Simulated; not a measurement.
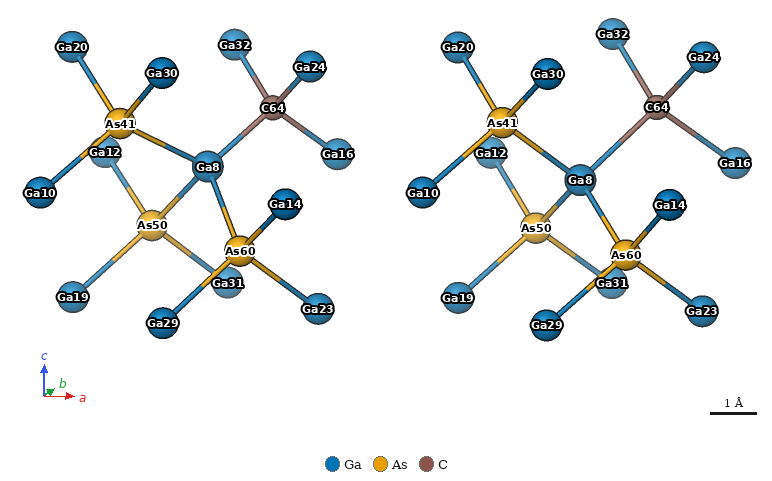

Two geometries of a defect cell of composition Ga₃₂As₃₁C (cell charge +1), drawn at one scale. One is the start of a relaxation, the other its converged end. Style: ball-and-stick. Shown: the atoms within 4.2 Å of the atom that moves most (axes of the cell of the calculation (origin shifted)), slightly off an axis.

Level of theory: DFT, PBEsol, PAW, plane waves. Settings: plane-wave cutoff 420 eV; k-point mesh 1 × 1 × 1; mesh shifted by (0.25, 0.25, 0.25); no spin polarisation; atoms relaxed in a fixed cell; force threshold 0.03 eV/Å; at most 80 steps.

### Which of the two is the end point?

The left one is the relaxed one. The largest move is that of Ga8, 0.45 Å along [1 1 1]. By element the largest moves are Ga 0.45 Å, As 0.14 Å, C 0.04 Å. The cell stays as it was. Near-neighbour distances that change, for instance: Ga8–C64 2.467 → 2.038 Å, Ga16–C64 2.447 → 2.044 Å, Ga32–C64 2.399 → 2.045 Å, Ga8–As60 2.422 → 2.534 Å. Among the angles between lasting bonds that change: As41–Ga8–As60 110.5° → 100.2°, Ga8–As60–Ga29 108.7° → 118.7°, As41–Ga8–C64 107.5° → 117.4°. After 4 geometry steps the energy has fallen by 2.667 eV per cell of the calculation. The largest force component goes from 1.7 to 0.023 eV/Å. Cost: 11 s on 1 × NVIDIA GB300 Max-Q with 8 threads of Arm Neoverse-V2, peak memory 2.3 GiB.

Limits of the set-up: the cell is charged, on a uniform background, and energies carry no finite-size correction.
